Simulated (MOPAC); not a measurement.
Run report: Al2H2F4, geometry relaxation (part 1 of 4)

The run: geometry relaxation of Al2H2F4, multiplicity 3. Method and program: MNDOD, unrestricted (MOPAC 23.2.5).

The geometry was optimised with MNDOD.

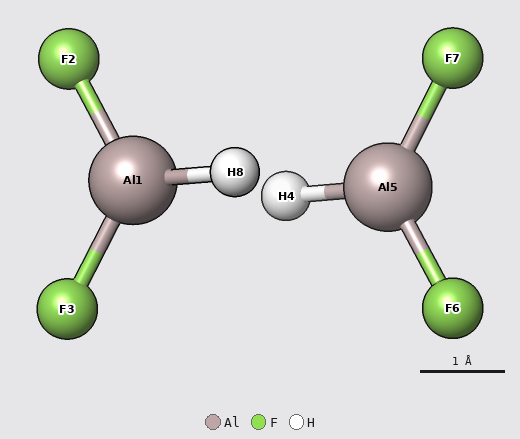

Fig. 1: The input geometry (ball-and-stick view, seen on its broad side; atoms are numbered from 1 in the order of the input). Sticks mark near contacts. Bond lengths as drawn: Al–F 1.73 Å and Al–H 1.48 Å.

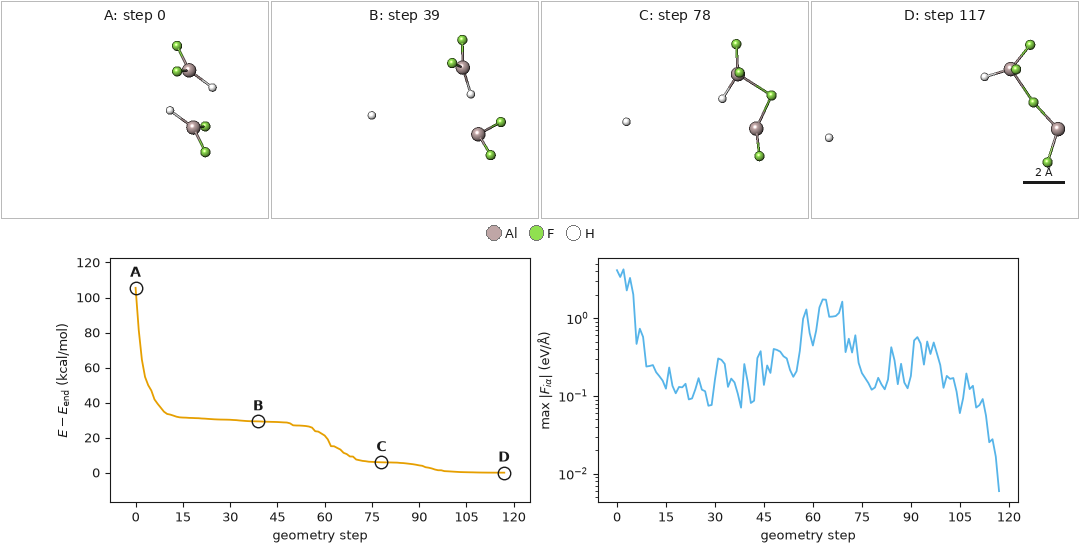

Fig. 2: Frames of the relaxation (ball-and-stick view, seen at an oblique angle) above the curves, on which the letters mark them (steps are counted from 0).

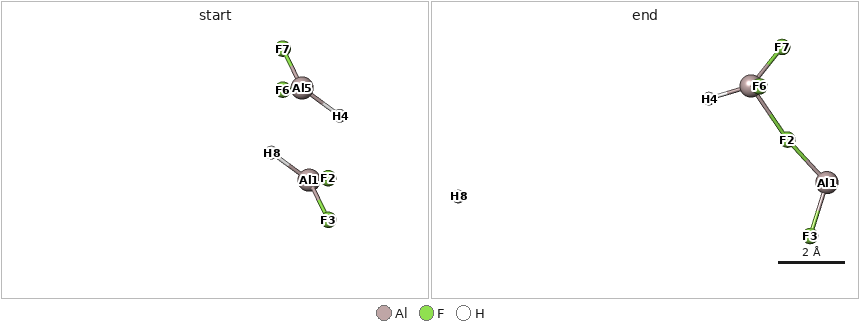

Fig. 3: Before (left) and after (right) the relaxation, at one scale (ball-and-stick view, seen at an oblique angle). The atom that moves furthest after the best rigid fit is H8 (7.55 Å). Largest moves by element: H 7.55 Å, Al 2.69 Å, F 2.58 Å. Among the contacts that change: Al1–H8 1.481 → 11.268 Å, F2–Al5 4.098 → 2.035 Å, Al1–F2 1.733 → 1.826 Å, H4–Al5 1.481 → 1.443 Å. New bonds form: F2–Al5 (4.10 → 2.04 Å). Bonds break: Al1–H8 (1.48 → 11.27 Å). Among the angles that change: F6–Al5–F7 120.1° → 114.7°, F2–Al1–F3 120.0° → 117.3°. After 117 geometry steps the energy has fallen by 105.5 kcal/mol. Largest force component: 4.1 eV/Å at the start, 0.006 eV/Å at the end. (Atoms are counted from 1 in the order of the input.)

These pictures come from the run below.

**Input (input.mop)**
```
MNDOD EF UHF TRIPLET CYCLES=200 GNORM=0.5 THREADS=1 AUX(PRECISION=6)
Al2F4H2 optimise

Al    -0.370109 +1    -1.474342 +1     0.316776 +1
F      0.175848 +1    -1.976612 +1     1.883104 +1
F     -1.953813 +1    -1.914431 +1    -0.232197 +1
H     -0.593404 +1     0.857351 +1     0.622860 +1
Al     0.370574 +1     1.475596 +1    -0.316429 +1
F     -0.170331 +1     1.984931 +1    -1.882075 +1
F      1.955966 +1     1.904252 +1     0.236990 +1
H      0.589089 +1    -0.857015 +1    -0.627387 +1
```

Launched with:
```bash
mopac input.mop
```

**The program's output**
```
MOPAC v23.2.5
MNDOD CALCULATION RESULTS

 *  MNDOD      - The MNDOD Hamiltonian to be used
 *  TRIPLET    - SPIN STATE DEFINED AS A TRIPLET
 *  UHF        - UNRESTRICTED HARTREE-FOCK CALCULATION
 *  EF         - USE EF ROUTINE FOR MINIMUM SEARCH
 *  THREADS=1  - MULTI-THREADING NOT USED
 *  CYCLES=    - DO A MAXIMUM OF 200 STEPS
 *  GNORM      - EXIT WHEN GRADIENT NORM DROPS BELOW 0.500
 *  AUX        - OUTPUT AUXILIARY INFORMATION
MNDOD EF UHF TRIPLET CYCLES=200 GNORM=0.5 THREADS=1 AUX(PRECISION=6)
 Al2F4H2 optimise

   ATOM   CHEMICAL          X               Y               Z
  NUMBER   SYMBOL      (ANGSTROMS)     (ANGSTROMS)     (ANGSTROMS)

     1      Al         -0.37010900  *  -1.47434200  *   0.31677600  *
     2       F          0.17584800  *  -1.97661200  *   1.88310400  *
     3       F         -1.95381300  *  -1.91443100  *  -0.23219700  *
     4       H         -0.59340400  *   0.85735100  *   0.62286000  *
     5      Al          0.37057400  *   1.47559600  *  -0.31642900  *
     6       F         -0.17033100  *   1.98493100  *  -1.88207500  *
     7       F          1.95596600  *   1.90425200  *   0.23699000  *
     8       H          0.58908900  *  -0.85701500  *  -0.62738700  *

          CARTESIAN COORDINATES

    NO.       ATOM           X           Y           Z

     1        Al         -0.3701     -1.4743      0.3168
     2         F          0.1758     -1.9766      1.8831
     3         F         -1.9538     -1.9144     -0.2322
     4         H         -0.5934      0.8574      0.6229
     5        Al          0.3706      1.4756     -0.3164
     6         F         -0.1703      1.9849     -1.8821
     7         F          1.9560      1.9043      0.2370
     8         H          0.5891     -0.8570     -0.6274

           Empirical Formula: H2 Al2 F4  =     8 atoms

      MOLECULAR POINT GROUP   :   C2h

 TRIPLET STATE CALCULATION

          UHF CALCULATION, NO. OF ALPHA ELECTRONS =   19
                           NO. OF BETA  ELECTRONS =   17

          Geometry optimization using EF

          DIAGONAL MATRIX USED AS START HESSIAN

 CYCLE:     1 TIME:   0.027 TIME LEFT:  2.00D  GRAD.:   195.213 HEAT: -236.3134
 CYCLE:     2 TIME:   0.008 TIME LEFT:  2.00D  GRAD.:   144.307 HEAT: -260.3874
 CYCLE:     3 TIME:   0.004 TIME LEFT:  2.00D  GRAD.:   151.726 HEAT: -277.3638
 CYCLE:     4 TIME:   0.008 TIME LEFT:  2.00D  GRAD.:   104.315 HEAT: -287.1714
 CYCLE:     5 TIME:   0.004 TIME LEFT:  2.00D  GRAD.:   124.816 HEAT: -291.8980
 CYCLE:     6 TIME:   0.012 TIME LEFT:  2.00D  GRAD.:    93.096 HEAT: -294.9713
 CYCLE:     7 TIME:   0.004 TIME LEFT:  2.00D  GRAD.:    27.109 HEAT: -300.0266
 CYCLE:     8 TIME:   0.004 TIME LEFT:  2.00D  GRAD.:    32.630 HEAT: -302.5387
 CYCLE:     9 TIME:   0.008 TIME LEFT:  2.00D  GRAD.:    25.512 HEAT: -304.7691
 CYCLE:    10 TIME:   0.004 TIME LEFT:  2.00D  GRAD.:    12.332 HEAT: -307.0252
[... 98 lines of further cycles ...]
 CYCLE:   109 TIME:   0.004 TIME LEFT:  2.00D  GRAD.:     5.494 HEAT: -341.7192
 CYCLE:   110 TIME:   0.004 TIME LEFT:  2.00D  GRAD.:     5.197 HEAT: -341.7598
 CYCLE:   111 TIME:   0.008 TIME LEFT:  2.00D  GRAD.:     3.809 HEAT: -341.7862
 CYCLE:   112 TIME:   0.004 TIME LEFT:  2.00D  GRAD.:     3.308 HEAT: -341.8032
 CYCLE:   113 TIME:   0.004 TIME LEFT:  2.00D  GRAD.:     3.704 HEAT: -341.8230
 CYCLE:   114 TIME:   0.004 TIME LEFT:  2.00D  GRAD.:     2.276 HEAT: -341.8321
 CYCLE:   115 TIME:   0.004 TIME LEFT:  2.00D  GRAD.:     1.148 HEAT: -341.8377
 CYCLE:   116 TIME:   0.008 TIME LEFT:  2.00D  GRAD.:     1.072 HEAT: -341.8392
 CYCLE:   117 TIME:   0.004 TIME LEFT:  2.00D  GRAD.:     0.751 HEAT: -341.8402
 CYCLE:   118 TIME:   0.004 TIME LEFT:  2.00D  GRAD.:     0.289 HEAT: -341.8406

     GRADIENT =  0.28921 IS LESS THAN CUTOFF =  0.50000

 -------------------------------------------------------------------------------
 MNDOD EF UHF TRIPLET CYCLES=200 GNORM=0.5 THREADS=1 AUX(PRECISION=6)
 Al2F4H2 optimise

     GEOMETRY OPTIMISED USING EIGENVECTOR FOLLOWING (EF).
     SCF FIELD WAS ACHIEVED

                              MNDOD CALCULATION

          FINAL HEAT OF FORMATION =       -341.84064 KCAL/MOL =   -1430.26124 KJ/MOL

          COSMO AREA              =        171.56 SQUARE ANGSTROMS
          COSMO VOLUME            =        150.46 CUBIC ANGSTROMS

          GRADIENT NORM           =          0.28921          =       0.10225 PER ATOM
          IONIZATION POTENTIAL    =         10.810433 EV
          ALPHA SOMO LUMO (EV)    =        -10.810 -1.636
          BETA  SOMO LUMO (EV)    =        -12.526 -2.359
          NO. OF ALPHA ELECTRONS  =         19
          NO. OF BETA  ELECTRONS  =         17
          MOLECULAR WEIGHT        =        131.9725         POINT GROUP:  C1

          MOLECULAR DIMENSIONS (Angstroms)

            Atom       Atom       Distance
            H     8   Al     1    11.26789
            F     3    F     7     5.80922
            H     8    F     6     2.71533

          SCF CALCULATIONS        =        136

          WALL-CLOCK TIME         =      0.734 SECONDS
          COMPUTATION TIME        =      0.583 SECONDS

   ATOM   CHEMICAL          X               Y               Z
  NUMBER   SYMBOL      (ANGSTROMS)     (ANGSTROMS)     (ANGSTROMS)

     1      Al         -1.05067588  *  -1.71068029  *   1.25930083  *
     2       F         -0.14151157  *  -0.37564827  *   0.40663539  *
     3       F         -1.93056863  *  -2.82095377  *   0.27720727  *
     4       H          1.51535252  *   0.69804347  *  -1.44645210  *
     5      Al          0.85492689  *   1.25591721  *  -0.29159598  *
     6       F         -0.52901615  *   2.31674847  *  -0.51692589  *
     7       F          1.80679756  *   1.58601847  *   1.15100734  *
     8       H          2.97736710  *  -1.41224558  *  -9.25978622  *

                             CARTESIAN COORDINATES

   1   Al       -1.050675879    -1.710680285     1.259300827
   2    F       -0.141511566    -0.375648273     0.406635387
   3    F       -1.930568630    -2.820953768     0.277207266
   4    H        1.515352520     0.698043467    -1.446452097
   5   Al        0.854926885     1.255917210    -0.291595976
   6    F       -0.529016149     2.316748469    -0.516925887
   7    F        1.806797556     1.586018469     1.151007341
   8    H        2.977367102    -1.412245584    -9.259786216

           Empirical Formula: H2 Al2 F4  =     8 atoms

      MOLECULAR POINT GROUP   :   C1

          ALPHA EIGENVALUES
 -47.84046 -44.72318 -43.07759 -41.72850 -20.21659 -18.72700 -18.52350 -17.32478
 -16.68846 -16.50593 -15.89182 -15.15398 -14.95700 -14.59624 -14.40741 -13.80259
 -12.52885 -11.83615 -10.81043  -1.63603   0.71769   1.42932   2.13227   2.84751
   3.90459   4.04653  11.04853  11.24130  11.89521  13.14952  13.60607  14.17937
  14.81310  15.34099  16.64290  16.83395

           BETA EIGENVALUES
 -47.74824 -44.56996 -43.07570 -41.72636 -20.06396 -18.60221 -18.49550 -16.92837
 -16.65854 -16.45430 -15.89039 -15.15153 -14.95548 -14.59325 -14.40570 -13.80254
 -12.52598  -2.35936  -1.06645   1.01185   1.21533   2.04755   2.23588   2.85156
   3.90617   4.04907  11.64050  11.89428  12.25618  13.43137  13.79035  14.23390
  15.07376  15.41217  16.69256  16.84119

              NET ATOMIC CHARGES AND DIPOLE CONTRIBUTIONS

  ATOM NO.   TYPE          CHARGE      No. of ELECS.   s-Pop       p-Pop       d-Pop
    1         Al           0.745320        2.2547     0.91472     1.02224     0.31772
    2          F          -0.180399        7.1804     1.73456     5.44584
    3          F          -0.273490        7.2735     1.81384     5.45965
    4          H          -0.261386        1.2614     1.26139
    5         Al           0.665777        2.3342     0.66945     1.19598     0.46879
    6          F          -0.347101        7.3471     1.81939     5.52771
    7          F          -0.348722        7.3487     1.81943     5.52929
    8          H           0.000000        1.0000     1.00000
 DIPOLE           X         Y         Z       TOTAL
 POINT-CHG.    -2.415    -5.472     3.609     6.986
 HYBRID         0.050     0.262    -0.432     0.508
 SUM           -2.365    -5.209     3.177     6.544

          ATOMIC ORBITAL ELECTRON POPULATIONS

     Atom    s        px        py        pz      x^2-y^2     xz        z^2       yz        xy
    1 Al   0.91472   0.21610   0.28078   0.52536   0.06751   0.04997   0.05457   0.07166   0.07400
    2  F   1.73456   1.83130   1.75889   1.85565
    3  F   1.81384   1.82413   1.80725   1.82827
    4  H   1.26139
    5 Al   0.66945   0.39041   0.32990   0.47567   0.08629   0.10458   0.08858   0.08366   0.10568
    6  F   1.81939   1.79165   1.83374   1.90231
    7  F   1.81943   1.85617   1.89023   1.78289
    8  H   1.00000

                    (SZ)    =    1.000000
                    (S**2)  =    2.000304

          ATOMIC ORBITAL SPIN POPULATIONS

    Atom   Total    s     px     py     pz   x^2-y^2  xz     z^2    yz     xy
         Atomic
    1 Al  0.9332  0.586  0.002 -0.003  0.343  0.001 -0.001  0.002 -0.000  0.002
    2  F  0.0249  0.002  0.001  0.004  0.018
    3  F  0.0392  0.000  0.003  0.003  0.033
    4  H  0.0002  0.000
    5 Al  0.0025  0.000  0.000  0.001  0.000  0.000 -0.000  0.000  0.000  0.000
    6  F  0.0001  0.000 -0.000  0.000 -0.000
    7  F -0.0000  0.000 -0.000 -0.000 -0.000
    8  H  1.0000  1.000

 *                    *
 * JOB ENDED NORMALLY *
 *                    *

 TOTAL JOB TIME:             0.74 SECONDS

 == MOPAC DONE ==
```

**Trajectory as extended XYZ (Å, eV, eV/Å), 94 of the 118 frames kept, from step=0 to step=117**
```
8
Properties=species:S:1:pos:R:3:forces:R:3 step=0 energy=-10.24752
Al   -0.3701   -1.4743    0.3168   -4.1497  -1.8965   4.1017
F     0.1758   -1.9766    1.8831    0.3046  -0.3107   0.1496
F    -1.9538   -1.9144   -0.2322   -0.1622  -0.2981  -0.3098
H    -0.5934    0.8574    0.6229    0.2312  -0.2627  -0.2358
Al    0.3706    1.4756   -0.3164   -0.0735   0.9592   0.1097
F    -0.1703    1.9849   -1.8821    0.0506  -0.0823  -0.0078
F     1.9560    1.9043    0.2370   -0.0031  -0.0835  -0.0518
H     0.5891   -0.8570   -0.6274    3.8022   1.9746  -3.7558
8
Properties=species:S:1:pos:R:3:forces:R:3 step=1 energy=-11.29147
Al   -0.4201   -1.5142    0.4168   -3.1172   0.1362  -0.5459
F     0.1928   -1.9865    1.8577    1.3744  -1.3648   3.3951
F    -1.9447   -1.9200   -0.2708   -0.5938  -0.3675  -0.2429
H    -0.5882    0.8516    0.6124    0.3752  -0.0492  -0.3457
Al    0.3767    1.5059   -0.3237   -0.4489   0.4997   0.4056
F    -0.1647    1.9957   -1.8880   -0.0054   0.0400  -0.1958
F     1.9615    1.9109    0.2280    0.1938   0.0101   0.0209
H     0.6492   -0.8101   -0.7537    2.2220   1.0955  -2.4913
8
Properties=species:S:1:pos:R:3:forces:R:3 step=3 energy=-12.45293
Al   -0.5144   -1.5159    0.5466   -1.6977  -1.3384   0.4733
F     0.2850   -2.1020    2.0575   -1.1559   0.3564  -1.5260
F    -2.0097   -1.9798   -0.4561    2.2792   0.4886   1.8306
H    -0.5538    0.8500    0.5321   -0.0904  -0.0913   0.2841
Al    0.3675    1.5811   -0.2898   -0.2182   0.5809  -0.9910
F    -0.1596    2.0440   -1.9014    0.1836  -0.0704   0.6179
F     2.0028    1.9228    0.1459    0.0953   0.0523   0.1499
H     0.8304   -0.6896   -1.1691    0.6042   0.0220  -0.8388
8
Properties=species:S:1:pos:R:3:forces:R:3 step=4 energy=-12.65789
Al   -0.5314   -1.5423    0.5531   -0.8433  -0.4336   0.0742
F     0.2651   -2.1047    2.0209   -0.7018  -0.0322  -0.5502
F    -1.9893   -1.9850   -0.3931    1.1280   0.1179   1.0857
H    -0.5500    0.8502    0.5304    0.2451   0.1888  -0.1181
Al    0.3597    1.6061   -0.3647    1.6200  -0.6002   3.3021
F    -0.1449    2.0424   -1.8741   -0.8430   0.9413  -2.7386
F     2.0099    1.9324    0.1987   -1.0869  -0.1510  -0.3846
H     0.8584   -0.6828   -1.2760    0.4818  -0.0310  -0.6704
8
Properties=species:S:1:pos:R:3:forces:R:3 step=5 energy=-12.79117
Al   -0.5591   -1.5813    0.5489    1.3144   1.2870  -0.1489
F     0.2302   -2.0985    1.9521    0.3648  -0.7699   1.4421
F    -1.9412   -1.9838   -0.3008   -2.0205  -0.8419  -0.8230
H    -0.5454    0.8538    0.5282    0.0503   0.1974  -0.0070
Al    0.3713    1.6174   -0.3069   -0.1488   0.3639  -1.2011
F    -0.1381    2.0577   -1.9624    0.4524  -0.2356   1.4364
F     2.0015    1.9417    0.2204   -0.4053   0.0363  -0.1368
H     0.8871   -0.6815   -1.3636    0.3927  -0.0371  -0.5616
8
Properties=species:S:1:pos:R:3:forces:R:3 step=6 energy=-13.01039
Al   -0.5547   -1.5574    0.5695    0.0588   0.2773  -0.2386
F     0.2378   -2.1273    1.9988   -0.2737  -0.3121   0.2544
F    -1.9673   -2.0100   -0.3404   -0.0372  -0.2258   0.3613
H    -0.5406    0.8604    0.5204    0.0887   0.1990  -0.0085
Al    0.3769    1.6306   -0.3204   -0.3647  -0.0329  -0.3396
F    -0.1327    2.0648   -1.9339    0.1403   0.0499   0.4016
F     1.9953    1.9415    0.1992    0.0752   0.1221   0.0369
H     0.9146   -0.6715   -1.4558    0.3127  -0.0774  -0.4674
8
Properties=species:S:1:pos:R:3:forces:R:3 step=8 energy=-13.21604
Al   -0.5569   -1.5321    0.5843    0.0968  -0.1227  -0.0548
F     0.1965   -2.1908    2.0144   -0.3697  -0.0178  -0.1584
F    -1.9772   -2.0783   -0.2746    0.1866  -0.0220   0.3782
H    -0.5244    0.8946    0.4968   -0.0298   0.1032   0.0348
Al    0.3806    1.6581   -0.3484    0.0684  -0.2201   0.5752
F    -0.1004    2.0982   -1.9343   -0.1313   0.2838  -0.5054
F     1.9867    1.9662    0.2207    0.0271   0.1003  -0.0231
H     1.0096   -0.6589   -1.8087    0.1517  -0.1047  -0.2464
8
Properties=species:S:1:pos:R:3:forces:R:3 step=9 energy=-13.31387
Al   -0.5481   -1.5222    0.5829    0.0770  -0.2392  -0.0166
F     0.1511   -2.2309    2.0128   -0.2119   0.0594  -0.0939
F    -1.9803   -2.1258   -0.2055    0.0974   0.0510   0.2031
H    -0.5179    0.9220    0.4962   -0.1274   0.0099   0.0444
Al    0.3824    1.6685   -0.3518    0.1325   0.0720   0.0486
F    -0.0769    2.1313   -1.9567    0.0160   0.0804   0.0579
F     1.9826    1.9907    0.2382   -0.0781   0.0551  -0.0832
H     1.0747   -0.6611   -2.0554    0.0944  -0.0887  -0.1603
8
Properties=species:S:1:pos:R:3:forces:R:3 step=10 energy=-13.36993
Al   -0.5362   -1.5266    0.5799    0.0220  -0.2430  -0.0433
F     0.0900   -2.2735    2.0153    0.0305   0.0701   0.1085
F    -1.9841   -2.1820   -0.1209   -0.0611   0.0961  -0.0236
H    -0.5141    0.9533    0.4945   -0.1100  -0.0136  -0.0415
Al    0.3912    1.6926   -0.3606   -0.1800   0.0180  -0.0090
F    -0.0447    2.1692   -1.9680    0.0033   0.0331   0.0817
F     1.9706    2.0222    0.2510    0.2431   0.1043   0.0197
H     1.1578   -0.6672   -2.3771    0.0521  -0.0649  -0.0925
```
